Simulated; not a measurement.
**C₄H₇Cl: density, localisation and related maps**

Input

```
crystal:
  periodic: [false, false, false]
  atoms:
    - {symbol: C, position_ang: [-0.065686, 0.948649, 0.401394]}
    - {symbol: C, position_ang: [0.203651, -0.274505, -0.422907]}
    - {symbol: C, position_ang: [-0.989096, -1.026837, -0.917894]}
    - {symbol: C, position_ang: [1.469359, -0.631338, -0.674098]}
    - {symbol: Cl, position_ang: [1.935782, -2.012876, -1.606864]}
    - {symbol: H, position_ang: [-0.653388, 0.691723, 1.298823]}
    - {symbol: H, position_ang: [-0.663383, 1.679052, -0.169645]}
    - {symbol: H, position_ang: [0.859897, 1.443282, 0.727633]}
    - {symbol: H, position_ang: [-1.612033, -1.360871, -0.071340]}
    - {symbol: H, position_ang: [-0.703207, -1.904943, -1.510127]}
    - {symbol: H, position_ang: [-1.624834, -0.374627, -1.539787]}
    - {symbol: H, position_ang: [2.324643, -0.064089, -0.300573]}
basis:
  gaussian:
    orbitals: def2-TZVPD
output: {forces: true, orbitals: {seedname: orbitals}}
hamiltonian:
  xc: {name: PBE0}
```

Command:

```sh
dft run input.yaml --threads 2 --pin off --max-ram 4350MiB --events-out events.jsonl --progress --plain --runs-dir runs
```

Geometry: PBE0-D3(BJ)/def2-SVP.

Level of theory: isolated molecule in a Gaussian basis; Kohn-Sham density functional theory, functional PBE0.

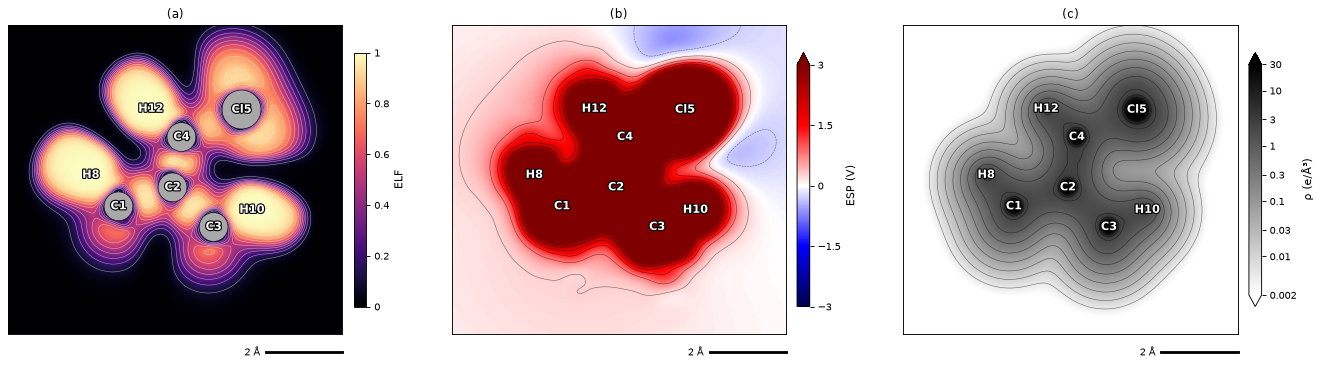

Figure 1. (a) electron localisation function; (b) molecular electrostatic potential; (c) total electron density on the plane of atoms C2, C4 and Cl5. Grey discs cover the atomic cores in the ELF map.

> Read the bonding off the picture.

- The section cuts through C, Cl and H sites.
- C–C (1.34 Å): the density is about 2.3 e/Å³ at the midpoint; the ELF peaks at about 0.95 between the atoms; a short, multiple covalent bond.
- C–Cl (1.73 Å): the density is about 1.5 e/Å³ at the midpoint; the ELF peaks at about 0.85 between the atoms: a covalent bond.
- C–H (1.09 Å): ρ is about 2.1 e/Å³ halfway; the ELF climbs to about 1 towards the hydrogen, as it does in any bond to H (an ordinary covalent bond to hydrogen).
- C–C (1.49 Å): ρ is about 1.8 e/Å³ halfway; the ELF peaks at about 0.95 between the atoms (a covalent bond).
- The ELF also peaks beside Cl5, away from the bonds: lone-pair regions.
- In this plane, outside the dense part of the molecule, the potential is most negative (−0.6 V) near Cl5.

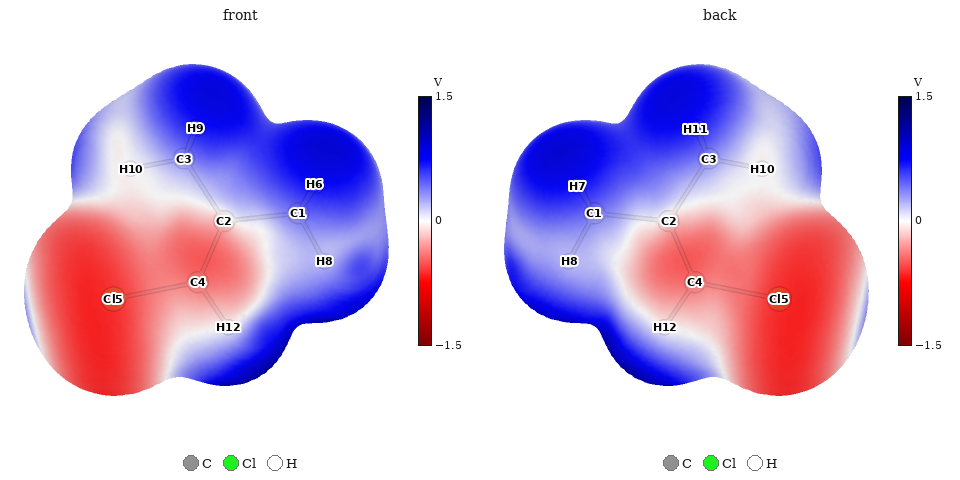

Figure 2. The molecular electrostatic potential painted on the density surface at 0.002 e/bohr³, seen from the front and from behind; red is negative and blue positive.

> Which sites attract a positive test charge, and which a negative one?

A positive charge is drawn to the negative regions and a negative charge to the positive ones. The most negative region (about −0.7 V) lies over Cl5, the most positive (about +1.1 V) over H8 and H12. Cl5 shows a σ-hole: about +0.3 V at the tip opposite its bond, against about −0.4 V on its flanks.

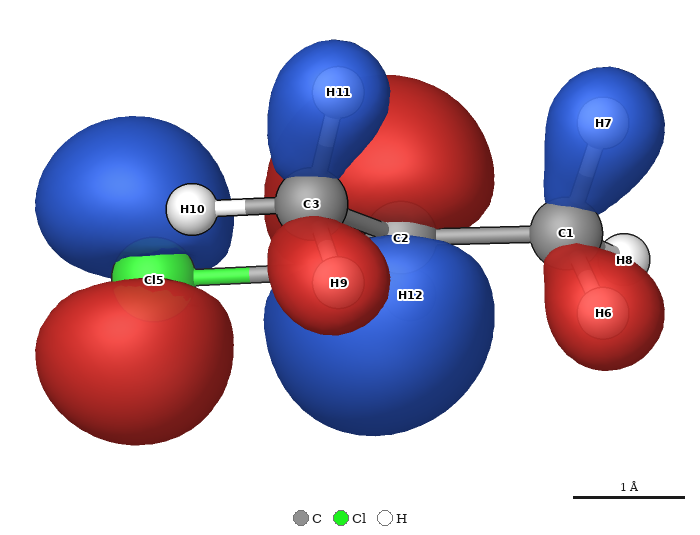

Figure 3. The HOMO at ±0.1 Å⁻³ᐟ² (blue and red are the two phases), seen from one side.

> What is the character of this orbital?

By Hirshfeld shares it lies mainly on C4 (about 30 %), Cl5 (about 25 %) and C2 (about 25 %). Its energy is −6.86 eV.

Time and hardware: the run behind this (12 atoms in its input) took 17 s on 2 threads of Intel Xeon at 2.5 GHz (Skylake/Cascade Lake). The host was shared with other jobs. The program was a development build.
